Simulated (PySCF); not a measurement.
## CH$_{6}$Ge: frequency calculation

System: CH$_{6}$Ge.
Method: RKS PBE0-D4/def2-TZVP, density fitting (PySCF 2.14.0).

The geometry comes from this level: PBE0-D4/def2-TZVP.

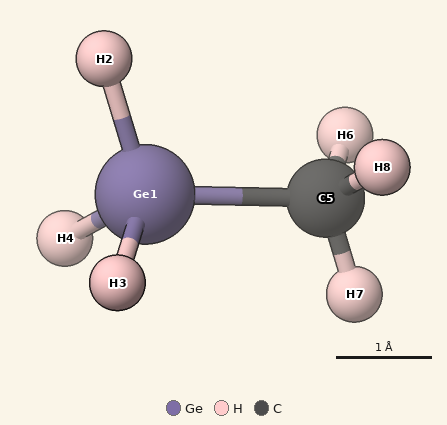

Figure 1. The structure as given in the input (ball-and-stick view, seen at a tilt; atoms are numbered from 1 in the order of the input). Sticks mark near contacts.

**The input**
```python
import json, numpy as np
from pyscf import gto, scf, dft, mp, cc
EV, BOHR = 27.211386245988, 0.529177210903
mol = gto.M(atom="""
Ge -0.973044 -0.046474 -0.588872
H -0.173815 0.042373 -1.901512
H -1.267675 1.382512 -0.098570
H -2.311479 -0.749385 -0.878523
C 0.037805 -1.034242 0.758554
H 0.248932 -2.044802 0.407231
H -0.532125 -1.099383 1.686018
H 0.983584 -0.532080 0.964970
""", basis="def2-tzvp", charge=0, spin=0, max_memory=7225, verbose=0)
def mean_field(mol, dm=None):
    mf = dft.RKS(mol, xc="pbe0").density_fit()
    mf.conv_tol = 1e-9; mf.grids.level = 4
    mf.kernel(dm0=dm)
    if not mf.converged: mf = mf.newton().run(mf.mo_coeff, mf.mo_occ)
    assert mf.converged
    return mf
def d4(mol):
    from pyscf.dispersion.dftd4 import DFTD4Dispersion
    real = gto.M(atom=[(mol.atom_pure_symbol(i), mol.atom_coord(i)) for i in range(8)], unit='B', charge=mol.charge, spin=None, basis='def2-svp', verbose=0)
    r = DFTD4Dispersion(real, xc="pbe0", atm=True).get_dispersion(grad=True); return r["energy"], r["gradient"]
def energy_and_gradient(mol, dm=None):
    mf = mean_field(mol, dm); e, g = d4(mol)
    return mf, (mf.e_tot + e) * EV, (mf.nuc_grad_method().kernel()[:8] + g) * EV / BOHR
out = {}
from pyscf.hessian import thermo
mf = mean_field(mol); n = mol.natm; h = mf.Hessian().kernel(); x0 = mol.atom_coords()
for i in range(n):
    for a in range(3):
        g = []
        for s in (1, -1):
            x = x0.copy(); x[i, a] += s * 0.005; g.append(d4(mol.set_geom_(x, unit='B', inplace=False))[1])
        h[i, :, a, :] += (g[0] - g[1]) / 0.01
for i in range(n): h[i, i] -= h[i].sum(0)  # translational sum rule: the analytic Hessian lacks the grid's response
w = thermo.harmonic_analysis(mol, h, imaginary_freq=False)['freq_wavenumber']; r = w[w > 0] * 1.239842e-4; T = [298.15, 498.15, 698.15, 898.15]
print("Vibrations: " + " ".join(f"{a:.2f}" for a in w) + f" cm⁻¹, zero-point energy {r.sum() / 2:.6f} eV")
A = [r.sum() / 2 + 8.617333e-5 * t * np.log(1 - np.exp(-r / 8.617333e-5 / t)).sum() for t in T]
out.update(energy=(mf.e_tot + d4(mol)[0]) * EV, converged=True, hessian=(h.transpose(0, 2, 1, 3).reshape(3 * n, -1) * EV / BOHR**2).round(5).tolist(), temperatures=T, free_energy=A)
out['s2'] = mf.spin_square()[0]; out['nelec'] = mol.nelec
print(f"Total energy {out['energy']:.6f} eV, <S^2> {out['s2']:.4f}")
json.dump(out, open("out.json", "w"), default=float)
```

Machine: 4 threads of Oxide Virtual Turin-like, 27 GiB of memory available, shared host.

Run as:
```bash
OMP_NUM_THREADS=4 python run.py
```

**What the program printed**
```
Vibrations: 164.00 490.09 490.21 609.78 842.21 846.28 846.31 899.87 899.90 1266.89 1458.73 1458.75 2146.53 2147.24 2147.62 3066.21 3157.70 3157.80 cm⁻¹, zero-point energy 1.617752 eV
Total energy -57644.887782 eV, <S^2> 0.0000
```

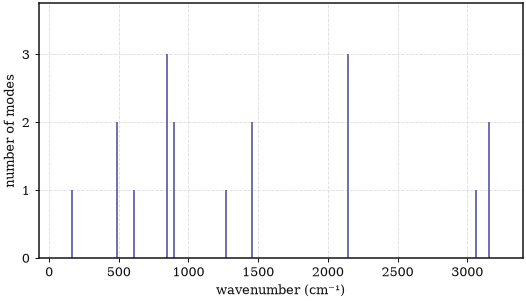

Figure 2. Harmonic vibrational wavenumbers from the force constants; neighbouring modes closer than 14 cm⁻¹ are counted in one stick. 18 modes from 164 to 3158 cm⁻¹, none imaginary.

**Key numbers**

- outcome: converged
- total energy: −57644.8878 eV
- wall time: 77 s (CPU time 4.5 min)
- peak memory: 1.6 GiB
